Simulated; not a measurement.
Si$_{2}$NH$_{9}$: geometry relaxation (part 2 of 2)

Continued. System: Si$_{2}$NH$_{9}$. Method: RKS B3LYP-D4/6-31G*. The input holds or restrains some coordinates. It belongs to a series of runs on one base structure; here: pulled along the bonds that form and break, towards end B.

**Trajectory as extended XYZ, continued**
```
12
Properties=species:S:1:pos:R:3:forces:R:3 step=6 energy=-17391.54104
Si   -0.4682    0.0855   -0.3240   -0.6899   0.0561  -0.1465
H     0.1812   -0.1410    2.2820    1.0893   0.0408   0.4280
H     1.0602   -0.0059   -0.0241   -1.1238   0.0428   0.6485
H    -0.5591    1.4431   -0.9420    0.1971  -0.3220  -0.4879
H    -0.6795   -1.2483   -0.9781    0.0564   0.4536  -0.5420
N    -2.0232    0.0972    0.6008    1.9089   1.2359   0.3198
H    -2.5344   -0.7307    0.4546   -0.7168  -1.3340  -0.1444
Si   -2.5466    1.0849    1.9429   -0.0493   0.0822   0.1673
H    -3.1559    0.2495    3.0278   -0.0094   0.0079  -0.1909
H    -1.3766    1.7673    2.5606   -0.0701   0.0920  -0.1640
H    -3.5257    2.1278    1.5630   -0.1400   0.0701  -0.0796
H    -0.5119   -0.3294    2.2438   -0.4527  -0.4253   0.1919
12
Properties=species:S:1:pos:R:3:forces:R:3 step=7 energy=-17391.99018
Si   -0.4963    0.1006   -0.3363   -0.7692   0.0302  -0.0223
H     0.2174   -0.1754    2.2362    0.8705   0.0240   0.4035
H     0.9465    0.0044    0.1394   -0.6820   0.0482   0.3312
H    -0.5360    1.4087   -1.0435    0.0866  -0.1661  -0.3021
H    -0.6765   -1.1679   -1.1075    0.0291   0.3217  -0.2898
N    -1.9908    0.0863    0.6568    1.1880   0.3190  -0.2798
H    -2.4966   -0.7723    0.5289   -0.2552  -0.3880   0.0020
Si   -2.5470    1.1100    1.9535   -0.0280  -0.0074   0.0274
H    -3.1701    0.2622    3.0137   -0.0186   0.0448  -0.0707
H    -1.3805    1.8117    2.5480   -0.0435   0.1050  -0.0619
H    -3.5410    2.1330    1.5368   -0.0475   0.0186  -0.0475
H    -0.4688   -0.4011    2.2814   -0.3302  -0.3500   0.3099
12
Properties=species:S:1:pos:R:3:forces:R:3 step=8 energy=-17392.18462
Si   -0.5138    0.1199   -0.3492   -0.7920  -0.0250   0.3344
H     0.2271   -0.3310    2.1861    1.2110   0.1428   0.1563
H     0.8566    0.1074    0.2518   -0.2719   0.0229   0.0990
H    -0.5947    1.3799   -1.1370    0.0353  -0.0692  -0.1435
H    -0.6246   -1.1038   -1.1948   -0.0095   0.1769  -0.0961
N    -1.8937   -0.0004    0.7836    0.2327   0.0378  -0.9856
H    -2.5687   -0.6996    0.4595    0.2361   0.2043   0.1708
Si   -2.5231    1.1226    1.9618    0.0465  -0.1333   0.0339
H    -3.1378    0.3262    3.0654   -0.0259   0.1162  -0.0288
H    -1.3992    1.9326    2.5021   -0.0011  -0.0324  -0.0656
H    -3.5510    2.0741    1.4512   -0.0263  -0.0289  -0.0474
H    -0.4168   -0.5278    2.4269   -0.6348  -0.4120   0.5726
12
Properties=species:S:1:pos:R:3:forces:R:3 step=9 energy=-17392.24055
Si   -0.5256    0.1293   -0.3097   -0.5905   0.1514   0.1953
H     0.3769   -0.4604    2.1602    1.1354   0.0452   0.2616
H     0.8297    0.1407    0.3278   -0.3000   0.0440  -0.0927
H    -0.5935    1.3726   -1.1282   -0.0070  -0.0692  -0.0846
H    -0.6169   -1.0883   -1.1616   -0.0101   0.0876  -0.0567
N    -1.9163    0.0163    0.8035    0.2249  -0.1479  -0.8848
H    -2.5780   -0.7021    0.4880    0.2907   0.2526   0.2062
Si   -2.5682    1.1500    1.9543    0.0612  -0.0427   0.1031
H    -3.1934    0.3874    3.0767    0.0047   0.0883  -0.0607
H    -1.4476    1.9789    2.4725    0.0065  -0.0344  -0.0329
H    -3.5990    2.0826    1.4136   -0.0150  -0.0344  -0.0458
H    -0.3079   -0.6068    2.3104   -0.8007  -0.3405   0.4921
12
Properties=species:S:1:pos:R:3:forces:R:3 step=10 energy=-17392.27158
Si   -0.5303    0.1770   -0.2898   -0.7811   0.1038   0.0866
H     0.3430   -0.6366    2.1129    1.4725  -0.0027   0.1557
H     0.7892    0.3290    0.3812   -0.1333   0.0188  -0.0213
H    -0.6655    1.3596   -1.1895   -0.0305  -0.0613  -0.0059
H    -0.5335   -1.0721   -1.1010    0.0434   0.0546   0.0108
N    -1.9167    0.0190    0.8222    0.4611   0.0463  -0.8634
H    -2.5341   -0.7506    0.5693    0.0989   0.0838   0.0625
Si   -2.5580    1.1756    1.9444   -0.0410   0.0337   0.0813
H    -3.1825    0.4591    3.0931    0.0043   0.0385  -0.0192
H    -1.4199    2.0040    2.4207   -0.0080   0.0216  -0.0085
H    -3.5925    2.0838    1.3707   -0.0022   0.0225   0.0050
H    -0.3391   -0.7478    2.2733   -1.0842  -0.3595   0.5163
12
Properties=species:S:1:pos:R:3:forces:R:3 step=11 energy=-17392.31127
Si   -0.5306    0.2142   -0.2710   -0.8019   0.0718   0.1491
H     0.3449   -0.8225    2.0404    1.5642  -0.0893   0.1305
H     0.7442    0.5173    0.4309   -0.0909   0.0282  -0.0121
H    -0.7294    1.3091   -1.2652   -0.0227  -0.0632   0.0086
H    -0.4165   -1.0879   -0.9890    0.0268   0.0855   0.0538
N    -1.9229    0.0499    0.8340    0.5402   0.1036  -0.8215
H    -2.4862   -0.7759    0.6520    0.0197   0.0577   0.0238
Si   -2.5689    1.2165    1.9412   -0.0299   0.0442   0.0810
H    -3.1929    0.5152    3.0986    0.0012   0.0145  -0.0196
H    -1.4325    2.0530    2.4105   -0.0154   0.0254  -0.0135
H    -3.6022    2.1191    1.3585   -0.0099   0.0273   0.0018
H    -0.3468   -0.9079    2.1666   -1.1812  -0.3057   0.4180
12
Properties=species:S:1:pos:R:3:forces:R:3 step=12 energy=-17392.35378
Si   -0.5277    0.2300   -0.2528   -0.7637   0.0420   0.1595
H     0.3671   -1.0009    1.9586    0.9339  -0.3090   0.1755
H     0.7150    0.6316    0.4648   -0.1503   0.0069  -0.0548
H    -0.7671    1.2643   -1.3062    0.0125  -0.1102   0.0396
H    -0.3369   -1.1055   -0.9025   -0.0006   0.1963   0.0951
N    -1.9299    0.0662    0.8432    0.6550   0.2402  -0.7296
H    -2.4786   -0.7698    0.6796   -0.0520  -0.0371   0.0032
Si   -2.5805    1.2407    1.9415   -0.0052   0.0424   0.0812
H    -3.2041    0.5435    3.1016   -0.0030   0.0159  -0.0225
H    -1.4500    2.0880    2.4091   -0.0154  -0.0022  -0.0213
H    -3.6115    2.1439    1.3561   -0.0241   0.0115  -0.0130
H    -0.3356   -0.9320    2.1144   -0.5871  -0.0966   0.2872
12
Properties=species:S:1:pos:R:3:forces:R:3 step=13 energy=-17392.37079
Si   -0.5203    0.2547   -0.2251   -0.7690   0.0439   0.2983
H     0.3772   -1.1660    1.8578    1.3182  -0.3897   0.0598
H     0.6847    0.7570    0.4891   -0.0896  -0.0082  -0.0324
H    -0.7961    1.2069   -1.3376   -0.0037  -0.0304  -0.0116
H    -0.2623   -1.0996   -0.7959   -0.0034   0.1379   0.0440
N    -1.9167    0.0978    0.8792    0.5814   0.0812  -0.7499
H    -2.4256   -0.7748    0.7741   -0.0234   0.0684  -0.0089
Si   -2.6006    1.2852    1.9408    0.0087   0.0729   0.1117
H    -3.2314    0.5982    3.1024   -0.0005   0.0080  -0.0149
H    -1.4903    2.1593    2.4084   -0.0244   0.0072  -0.0156
H    -3.6383    2.1648    1.3298   -0.0099  -0.0044  -0.0266
H    -0.3202   -1.0832    1.9844   -0.9845   0.0132   0.3463
12
Properties=species:S:1:pos:R:3:forces:R:3 step=14 energy=-17392.37232
Si   -0.5149    0.2597   -0.1971   -0.9161   0.1371   0.2946
H     0.3572   -1.2757    1.8099    1.5595  -0.5983  -0.0205
H     0.6198    0.8540    0.5495   -0.0108   0.0009  -0.0020
H    -0.8057    1.1537   -1.3523    0.0175  -0.0048  -0.0367
H    -0.1670   -1.0839   -0.7211    0.0143   0.0022  -0.0066
N    -1.9322    0.0848    0.8803    0.5689   0.1467  -0.6415
H    -2.4998   -0.7412    0.7055    0.0399   0.1020   0.0031
Si   -2.5897    1.2894    1.9475    0.0204  -0.0128  -0.0132
H    -3.1703    0.6360    3.1529   -0.0083   0.0055  -0.0003
H    -1.4660    2.1809    2.3401   -0.0152  -0.0012  -0.0035
H    -3.6578    2.1394    1.3458   -0.0144   0.0024   0.0005
H    -0.3133   -1.0970    1.9464   -1.2556   0.2203   0.4260
```

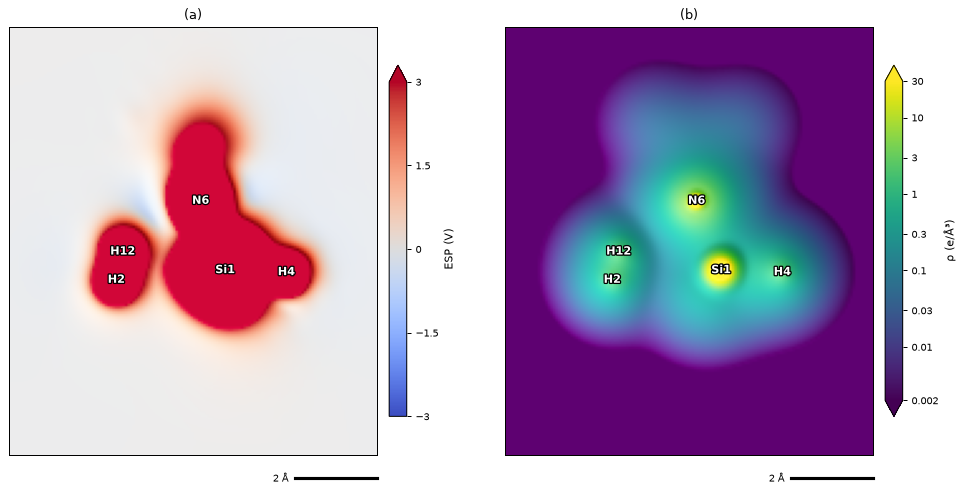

Figure 1. (a) electrostatic potential; (b) total electron density on the plane of atoms H4, Si1 and N6. Atoms in the plane: Si, H and N. Si1···H12 (2.54 Å): ρ is about 0.13 e/Å³ halfway, with its minimum of 0.1 e/Å³ about 1.5 Å from Si; a non-bonded, intermolecular contact. H–H (0.71 Å): ρ is about 1.8 e/Å³ halfway. Si–H (1.49 Å): ρ at the midpoint is about 0.77 e/Å³.

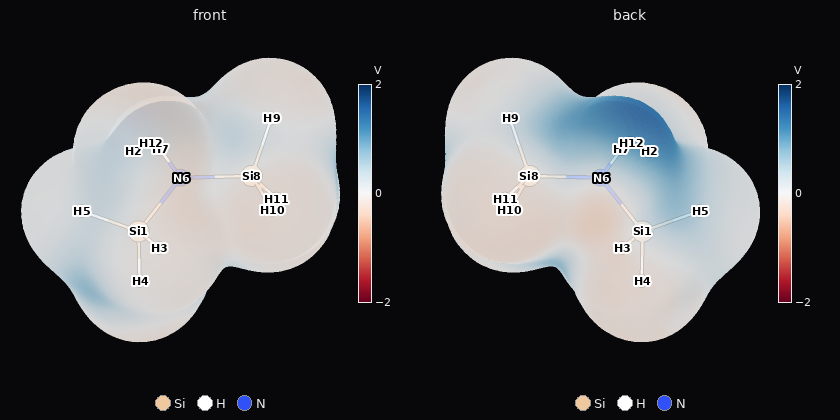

Figure 2. The molecular electrostatic potential painted on the density surface at 0.001 e/bohr³, seen at a tilt and from behind; the colour scale runs from red (negative) to blue (positive). A positive charge is drawn to the negative regions and a negative charge to the positive ones.

The run was set up as follows.

**The input**
```yaml
crystal:
  periodic: [false, false, false]
  atoms:
    - { symbol: Si, position_ang: [0.0, 0.0, 0.0] }
    - { symbol: H, position_ang: [0.0, 0.0, 1.81] }
    - { symbol: H, position_ang: [1.3768, 0.0, -0.4862] }
    - { symbol: H, position_ang: [-0.6877, 1.1914, -0.4862] }
    - { symbol: H, position_ang: [-0.6877, -1.1914, -0.4862] }
    - { symbol: "N", position_ang: [-2.0118, 0.0, 0.6685] }
    - { symbol: H, position_ang: [-2.7319, -0.6071, 0.1822] }
    - { symbol: Si, position_ang: [-2.5026, 1.0424, 2.0773] }
    - { symbol: H, position_ang: [-3.1705, 0.2206, 3.0824] }
    - { symbol: H, position_ang: [-1.3164, 1.6591, 2.6639] }
    - { symbol: H, position_ang: [-3.4153, 2.0851, 1.6175] }
    - { symbol: H, position_ang: [-0.9927, 0.0, 1.7642] }
basis:
  gaussian: { orbitals: "6-31G*" }
hamiltonian:
  xc: b3lyp
  dispersion: d4
relax:
  f_tol: 0.15
  max_steps: 25
  restrain:
    - { distance: [0, 5], at: 1.82, k: 30.0 }
    - { distance: [11, 1], at: 0.66, k: 30.0 }
    - { distance: [0, 1], at: 2.66, k: 30.0 }
    - { distance: [11, 5], at: 2.26, k: 30.0 }
output:
  orbitals: {}
```

Launch command:
```bash
dft run input.yaml --threads 1 --pin off --max-ram 2048MiB --backend cpu --events-out ev --progress --plain --runs-dir out
```

**Summary**

```tsv
quantity	value
outcome	converged under the restraints of the input
total energy	−17392.3726 eV
mean-field energy	−17391.9913 eV
largest force (length of the vector) at the end, held atoms and coordinates included	1.670 eV/Å
hardware	1 thread of Intel Xeon (Granite Rapids), 32 GiB of memory available, shared host
wall time	28 s
peak memory	0.16 GiB
```
